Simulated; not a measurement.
# Run report: C$_{4}$H$_{6}$, single-point calculation

System: C$_{4}$H$_{6}$, SMILES C=C1CC1.
Method: CCSD(T)/def2-SVP, RHF.

The geometry comes from this level: PBE0-D4/def2-TZVP.

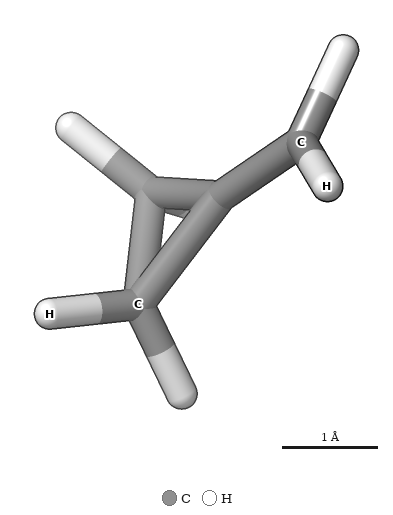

The structure as given in the input (stick view, seen at a tilt).

**Results in brief**

| quantity | value |
| --- | --- |
| outcome | converged |
| total energy | −155.381154 hartree |
| SCF energy | −154.777850 hartree |
| MP2 energy | −155.317546 hartree |
| CCSD energy | −155.360443 hartree |
| correlation energy | −0.603305 hartree |
| (T) correction | −0.020712 hartree |
| basis functions | 86 |
| T1 diagnostic | 0.009 |
| SCF solution under orbital rotations | stable |
| hardware | 1 thread of Arm Neoverse V1, 24 GiB of memory available, shared host |
| wall time | 21 s |
| peak memory | 0.54 GiB |

**The input**
```yaml
crystal:
  periodic: [false, false, false]
  atoms:
    - {symbol: C, position_ang: [-1.246550, 0.749310, -0.827290]}
    - {symbol: C, position_ang: [-0.267200, 0.160900, -0.177320]}
    - {symbol: C, position_ang: [0.559730, -1.024530, 0.014480]}
    - {symbol: C, position_ang: [0.756050, 0.233700, 0.858730]}
    - {symbol: H, position_ang: [-1.784520, 0.237140, -1.617880]}
    - {symbol: H, position_ang: [-1.546990, 1.765000, -0.593050]}
    - {symbol: H, position_ang: [0.122140, -1.892780, 0.496620]}
    - {symbol: H, position_ang: [1.316520, -1.257730, -0.727620]}
    - {symbol: H, position_ang: [1.642590, 0.831980, 0.674530]}
    - {symbol: H, position_ang: [0.448240, 0.197000, 1.898790]}
basis:
  gaussian:
    orbitals: def2-SVP
scf:
  omitted_lower_state_checks: [cluster_reference, increment]
correlation:
  method: ccsd_t
  frozen_orbitals: {C: 1, H: 0}
accuracy: high
```

Launched with:
```bash
dft run job.yaml --threads 1 --pin off --max-ram 3480MiB --events-out events.jsonl --progress --plain --runs-dir runs
```

**The program's output**
```
Functional definition: HF
  name "HF"
  exchange = exact_x
  correlation = 0
these checks for a lower state are left out or cut short: cluster_reference, increment
2088 factors; integrals over basis functions are off by at most 3.3e-9 eV
mean field evaluation 1: about -4209.4982 eV, gradient 2.6e1 eV
mean field evaluation 2: about -4209.5049 eV, gradient 2.6e1 eV
mean field evaluation 4: about -4211.6920 eV, gradient 3.0e0 eV
mean field evaluation 8: about -4211.7198 eV, gradient 5.9e-2 eV
mean field -4211.71985562 eV, -154.7778498879 hartree, gradient 7.5e-8 eV, S^2 0.000000; 0 other end points of the search recorded, 0 dependent functions left out
4 core orbitals not correlated: weight in the atoms' cores, before any rotation towards them, 1.000 or more for the frozen orbitals, at most 0.000 for the correlated occupied ones
reference -4211.71985562 eV, -154.7778498879 hartree; 11, 11 occupied and 71, 71 virtual orbitals, 2088 factors
second order -14.68587464 eV of doubles, -0.00000000 eV of singles
cycle   1  -15.35102819 eV  change   -6.7e-1 eV  update   8.1e-2
cycle   2  -15.77947412 eV  change   -4.3e-1 eV  update   2.6e-2
cycle   3  -15.85151572 eV  change   -7.2e-2 eV  update   1.0e-2
cycle   4  -15.85232243 eV  change   -8.1e-4 eV  update   3.0e-3
cycle   5  -15.85327802 eV  change   -9.6e-4 eV  update   8.7e-4
cycle   6  -15.85317469 eV  change    1.0e-4 eV  update   2.4e-4
cycle   7  -15.85315681 eV  change    1.8e-5 eV  update   5.9e-5
cycle   8  -15.85316285 eV  change   -6.0e-6 eV  update   2.4e-5
cycle   9  -15.85315692 eV  change    5.9e-6 eV  update   6.7e-6
cycle  10  -15.85315516 eV  change    1.8e-6 eV  update   2.0e-6
cycle  11  -15.85315645 eV  change   -1.3e-6 eV  update   7.0e-7
cycle  12  -15.85315659 eV  change   -1.4e-7 eV  update   2.1e-7
cycle  13  -15.85315673 eV  change   -1.4e-7 eV  update   6.2e-8
cycle  14  -15.85315671 eV  change    1.6e-8 eV  update   2.8e-8
cycle  15  -15.85315712 eV  change   -4.0e-7 eV  update   1.3e-7
cycle  16  -15.85315719 eV  change   -7.4e-8 eV  update   3.8e-8
cycle  17  -15.85315722 eV  change   -3.2e-8 eV  update   1.1e-8
cycle  18  -15.85315723 eV  change   -5.9e-9 eV  update   3.5e-9
cycle  19  -15.85315723 eV  change   -2.6e-9 eV  update  9.5e-10
cycle  20  -15.85315723 eV  change  -9.3e-10 eV  update  2.2e-10
perturbative correction -0.56359623 eV, -0.0207117795 hartree
Total energy: -4228.13660909 eV, -155.3811544500 hartree
Checks for a lower state left out: cluster_reference, increment
```
